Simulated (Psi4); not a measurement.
**CHF3O3S (triflic acid) at TPSS/6-31G(d) (spherical functions)**

Aim: the vertical ionisation energy of CHF3O3S (triflic acid) at TPSS/6-31G* (spherical functions), from 2 runs. 

Program for the calculation: Psi4 1.11.

### 1 The system as given

The species is CHF3O3S (9 atoms), meant as a singlet with charge 0. SMILES: `O=S(=O)(O)C(F)(F)F`. The shape is that of a PBE0-D4/def2-TZVP optimisation. This is one conformer, not always the lowest.

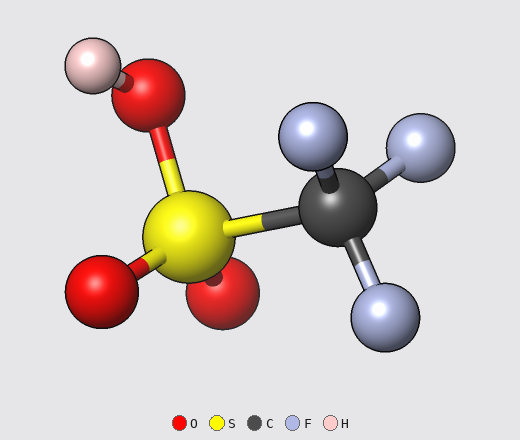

Viewed from a chosen angle; oxygen red, sulfur yellow, carbon dark grey, fluorine light blue, hydrogen pink.

### 2 The energy at TPSS/6-31G(d) (spherical functions)

Contents of calc.py:

```python
import psi4

psi4.set_memory('2200 MB')
psi4.set_num_threads(1)
psi4.set_output_file('psi4.out', False)

mol = psi4.geometry("""
O      1.462890    -0.581870     0.985740
S      0.298500    -0.778940     0.194370
O      0.144480    -1.837650    -0.729970
O     -0.972740    -0.777950     1.128120
C      0.003130     0.796730    -0.725230
F     -0.076560     1.801740     0.138180
F      1.014380     1.004120    -1.547510
F     -1.120920     0.723830    -1.412290
H     -0.753170    -0.350000     1.968590
symmetry c1
no_reorient
no_com
""")

options = {'basis': '6-31G*', 'reference': 'rks', 'puream': True, 'e_convergence': 1e-09, 'd_convergence': 1e-08, 'scf_type': 'pk', 'dft_radial_points': 99, 'dft_spherical_points': 590}
psi4.set_options(options)

e, wfn = psi4.energy("tpss", return_wfn=True)
psi4.oeprop(wfn, "LOWDIN_CHARGES", "QUADRUPOLE", "MULLIKEN_CHARGES", title="TPSS")
print('E =', round(e, 9))
```

On the command line:

```
$ python calc.py
```

psi4.out:

```text
[...]
  Running in c1 symmetry.
[...]
  Nuclear repulsion =  572.265529984232899
[...]
  Multiplicity = 1
[...]
  Nalpha       = 37
  Nbeta        = 37
[...]
    Number of basis functions: 118
[...]
   @RKS iter   1:  -961.63198385030580    8.51987e-01   9.22312e-03 ADIIS/DIIS
[...]
   @RKS iter  14:  -962.05233312569351   -2.84217e-12   3.19493e-09 DIIS
[...]
    Orbital Energies [Eh]
    ---------------------
    Doubly Occupied:
       1A    -88.622277     2A    -24.487893     3A    -24.486245
       4A    -24.485711     5A    -18.991688     6A    -18.936188
       7A    -18.934227     8A    -10.272365     9A     -7.967713
      10A     -5.949757    11A     -5.947581    12A     -5.945884
      13A     -1.271094    14A     -1.182741    15A     -1.182130
      16A     -1.123912    17A     -1.018853    18A     -0.990743
      19A     -0.714174    20A     -0.638530    21A     -0.590356
      22A     -0.565771    23A     -0.563907    24A     -0.499329
      25A     -0.464377    26A     -0.434776    27A     -0.434268
      28A     -0.431483    29A     -0.415336    30A     -0.402046
      31A     -0.399989    32A     -0.374444    33A     -0.356769
      34A     -0.334418    35A     -0.317197    36A     -0.300561
[...]
  @RKS Final Energy:  -962.05233312569351
   => Energetics <=
    Nuclear Repulsion Energy =            572.2655299842328986
    One-Electron Energy =               -2467.2345855949711222
    Two-Electron Energy =                1021.8793121657012080
    DFT Exchange-Correlation Energy =     -88.9625896806564782
    Empirical Dispersion Energy =           0.0000000000000000
    VV10 Nonlocal Energy =                  0.0000000000000000
    Total Energy =                       -962.0523331256935080
[...]
 Multipole Moments:
 ------------------------------------------------------------------------------------
     Multipole            Electronic (a.u.)      Nuclear  (a.u.)        Total (a.u.)
 ------------------------------------------------------------------------------------
 L = 1.  Multiply by 2.5417464519 to convert [e a0] to [Debye]
 Dipole X            :        -14.6210245           14.1176715           -0.5033530
 Dipole Y            :          4.2296519           -3.4869415            0.7427104
 Dipole Z            :         26.3752723          -25.6933400            0.6819323
 Magnitude           :                                                    1.1269492
 L = 2.  Multiply by 1.3450342976 to convert [e a0^2] to [Debye ang]
 Quadrupole XX       :       -208.0105469          169.5246127          -38.4859342
 Quadrupole XY       :         20.4174050          -20.3481485            0.0692564
[...]
  Mulliken Charges: (a.u.)
   Center  Symbol    Alpha    Beta     Spin     Total
       1     O     4.23262  4.23262  0.00000 -0.46524
       2     S     7.43434  7.43434  0.00000  1.13132
       3     O     4.21721  4.21721  0.00000 -0.43442
       4     O     4.30362  4.30362  0.00000 -0.60724
       5     C     2.67804  2.67804  0.00000  0.64393
       6     F     4.62685  4.62685  0.00000 -0.25370
       7     F     4.61840  4.61840  0.00000 -0.23680
       8     F     4.61774  4.61774  0.00000 -0.23548
       9     H     0.27118  0.27118  0.00000  0.45763
   Total alpha = 37.00000, Total beta = 37.00000, Total charge = -0.00000
[...]
```

Standard output:

```text
E = -962.052333126
```

Run time: 48 s. Hardware: 1 thread of Intel Xeon 6975P-C (Granite Rapids), shared host; peak memory 0.7 GiB.

### 3 The doublet cation: energy and forces at UTPSS/6-31G(d) (spherical functions)

Contents of calc.inp:

```
memory 2200 MB

molecule system {
  1 2
  O      1.462890    -0.581870     0.985740
  S      0.298500    -0.778940     0.194370
  O      0.144480    -1.837650    -0.729970
  O     -0.972740    -0.777950     1.128120
  C      0.003130     0.796730    -0.725230
  F     -0.076560     1.801740     0.138180
  F      1.014380     1.004120    -1.547510
  F     -1.120920     0.723830    -1.412290
  H     -0.753170    -0.350000     1.968590
  symmetry c1
}

set {
  basis 6-31G*
  reference uks
  puream true
  e_convergence 1e-09
  d_convergence 1e-08
  scf_type pk
  dft_radial_points 99
  dft_spherical_points 590
  maxiter 100
}

e_tot = gradient('tpss')
```

On the command line:

```
$ psi4 -i calc.inp -o calc.out -n 1
```

calc.out:

```text
[...]
  Running in c1 symmetry.
[...]
  Nuclear repulsion =  572.265529984232899
[...]
  Multiplicity = 2
[...]
  Nalpha       = 37
  Nbeta        = 36
[...]
    Number of basis functions: 118
[...]
   @UKS iter   1:  -961.21649706108803    1.26747e+00   8.81979e-03 DIIS/ADIIS
[...]
   @UKS iter  22:  -961.63190835412627   -1.36424e-12   6.49016e-09 DIIS
[...]
   @S^2 Observed:                7.534579966E-01
[...]
    Orbital Energies [Eh]
    ---------------------
    Alpha Occupied:
       1A    -88.886437     2A    -24.733891     3A    -24.726483
       4A    -24.725558     5A    -19.245675     6A    -19.225925
       7A    -19.225888     8A    -10.536728     9A     -8.236071
      10A     -6.216737    11A     -6.215531    12A     -6.214961
      13A     -1.509498    14A     -1.420543    15A     -1.417356
      16A     -1.394318    17A     -1.279634    18A     -1.272938
      19A     -0.981805    20A     -0.878562    21A     -0.836475
      22A     -0.800945    23A     -0.797733    24A     -0.759602
      25A     -0.721746    26A     -0.686248    27A     -0.679293
      28A     -0.664696    29A     -0.663182    30A     -0.635806
      31A     -0.632631    32A     -0.617401    33A     -0.602847
      34A     -0.593284    35A     -0.585890    36A     -0.573775
[...]
  @UKS Final Energy:  -961.63190835412627
   => Energetics <=
    Nuclear Repulsion Energy =            572.2655299842328986
    One-Electron Energy =               -2448.6245740757467502
    Two-Electron Energy =                1003.2264124579405689
    DFT Exchange-Correlation Energy =     -88.4992767205529702
    Empirical Dispersion Energy =           0.0000000000000000
    VV10 Nonlocal Energy =                  0.0000000000000000
    Total Energy =                       -961.6319083541262671
  UHF NO Occupations:
  HONO-2 :   35  A 1.9993717
  HONO-1 :   36  A 1.9992558
[...]
 Multipole Moments:
 ------------------------------------------------------------------------------------
     Multipole            Electronic (a.u.)      Nuclear  (a.u.)        Total (a.u.)
 ------------------------------------------------------------------------------------
 L = 1.  Multiply by 2.5417464519 to convert [e a0] to [Debye]
 Dipole X            :          0.0109114           -0.3310855           -0.3201741
 Dipole Y            :          3.8006263           -3.6910784            0.1095479
 Dipole Z            :         -3.0571922            4.1242084            1.0670162
 Magnitude           :                                                    1.1193908
[...]
  -Total Gradient:
     Atom            X                  Y                   Z
    ------   -----------------  -----------------  -----------------
       1       -0.059989596154    -0.019745599530    -0.035369871952
       2        0.027437679048     0.018683787677    -0.036753399004
       3        0.007411468665     0.046866099183     0.060403208592
       4        0.017101662996    -0.000437546452     0.005809096599
       5        0.011665877015    -0.077984323350     0.055681628239
       6       -0.002682360495     0.012052210825    -0.015968624754
       7       -0.009558389443     0.012805243486    -0.002681213688
       8        0.005502532443     0.015165855969    -0.005384733194
       9        0.003161888656    -0.007510276130    -0.025748853142
[...]
```

It took 1.9 min on 1 thread of Intel Xeon 6975P-C (Granite Rapids), shared host; peak memory 0.71 GiB.

### 4 Summary of results

At TPSS/6-31G* (spherical functions):

| quantity | value |
| --- | --- |
| singlet CHF3O3S: total energy | -962.05233 Eh |
| singlet CHF3O3S: dipole moment | 2.86 D |
| singlet CHF3O3S: HOMO energy | -8.07 eV |
| singlet CHF3O3S: LUMO energy | 0.02 eV |
| singlet CHF3O3S: HOMO–LUMO gap | 8.09 eV |
| doublet cation: total energy | -961.63191 Eh |
| doublet cation: HOMO energy (highest over α and β) | -15.20 eV |
| doublet cation: LUMO energy (lowest over α and β) | -14.76 eV |
| doublet cation: ⟨S²⟩ | 0.753 |
| doublet cation: largest force on an atom | 4.964 eV/Å |
| vertical ionisation energy (to the doublet cation) | 11.440 eV |

What this shows: The vertical ionisation energy comes to 11.44 eV (1104 kJ/mol). The negative HOMO energy of the first species, 8.07 eV, lies 3.37 eV below that difference. With no_com the log's rotational constants are taken about the origin, not the centre of mass, so they aren't the molecule's.
